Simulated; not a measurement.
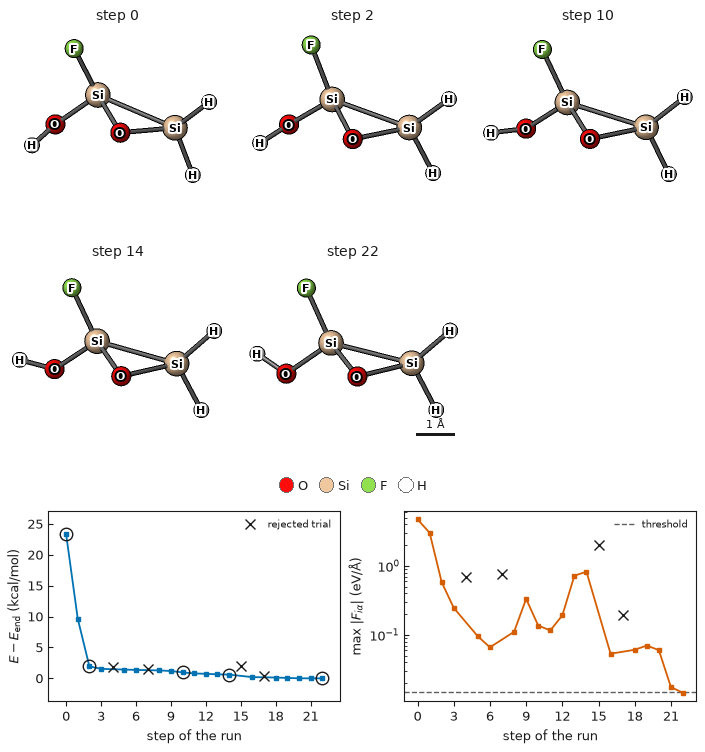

Frames of a relaxation of Si₂H₃O₂F, marked on the history of the run. Style: ball-and-stick. Shown at a tilt.

The run was meant to prepare an end point of a later path (torsion) calculation, from a guessed geometry; whether the relaxed structure still is that end point isn't judged here.

The calculation used RKS PBE-D4/def2-SVPD. Set-up: no spin polarisation; force threshold 0.015 eV/Å; at most 40 steps.

**Describe the path.**

The atom that moves furthest after the best rigid fit is an H atom (0.96 Å). Largest moves by element: H 0.96 Å, O 0.43 Å, Si 0.40 Å, F 0.13 Å. Among the contacts that change: O–Si 1.588 → 1.782 Å, F–Si 1.569 → 1.648 Å, O–Si 1.584 → 1.664 Å, O–Si 1.626 → 1.695 Å. Bond angles that change, for instance: Si–O–Si 89.5° → 79.0°, F–Si–O 106.4° → 114.5°, O–Si–Si 44.5° → 52.2°. Among other motions, torsion angles change about O–Si by about 100°. The energy falls by 23.4 kcal/mol in 18 accepted moves (22 points after the start). Largest force component: 4.7 eV/Å at the start, 0.015 eV/Å at the end. The line search rejected the trial steps at points 4, 7, 15, 17 of the run, counted from 0. From step 0 to 2: an O atom moves most (0.31 Å), energy −21.4 kcal/mol. From step 2 to 10: an H atom moves most (0.30 Å), energy −0.98 kcal/mol. From step 10 to 14: an H atom moves most (0.26 Å), energy −0.37 kcal/mol. From step 14 to 22: an H atom moves most (0.27 Å), energy −0.60 kcal/mol.

The PBE-D4/def2-SVPD relaxation behind this (8 atoms in its input) took 23 s of wall time on 2 threads of AMD EPYC 9B45 (Zen 5), with a peak memory of 0.19 GiB. Launch command: `dft run input.yaml --threads 2 --pin off --max-ram 3072MiB --backend cpu --events-out ev --progress --plain --runs-dir out`. The host was shared, so the time is rough. The program was a development build.
